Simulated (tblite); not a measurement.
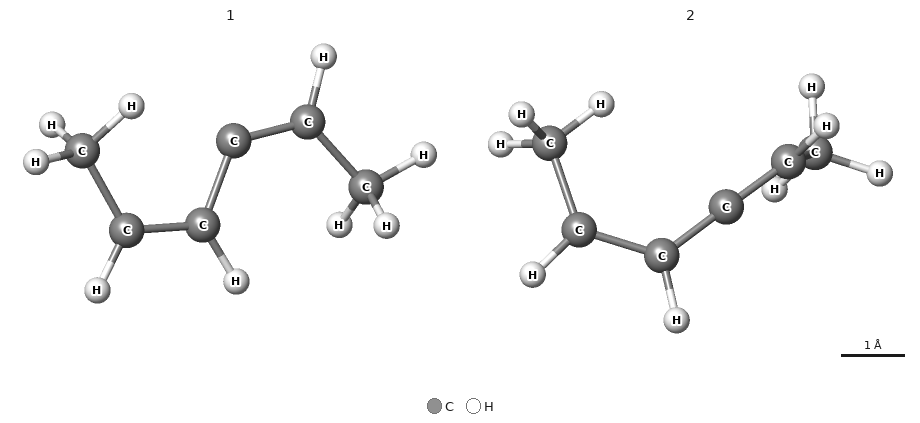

Two geometries of C6H9 (multiplicity 2), drawn at one scale. One is the start of a relaxation, the other its converged end. Style: ball-and-stick. Shown at a tilt.

Computed with GFN2-xTB geometry optimisation, gas phase in tblite 0.8.0. 

Q: Which geometry has the lower energy?

A: Structure 2 is the relaxed one. An H atom moves most after the best rigid fit: 1.91 Å. By element the largest moves are H 1.91 Å, C 1.25 Å. Near-neighbour distances that change, for instance: C–C 1.443 → 1.345 Å, C–C 1.338 → 1.291 Å, C–H 1.130 → 1.090 Å, C–C 1.345 → 1.381 Å. Bond angles that change, for instance: C–C–C 124.8° → 178.2°, C–C–C 115.6° → 125.7°, C–C–H 123.7° → 116.5°. Among other motions, groups turn about C–C by about 60°, C–C by about 40°. After 151 geometry steps the energy has fallen by 98.7 kJ/mol. Cost: 2.3 s on 1 thread of AMD EPYC, with other jobs on the host.
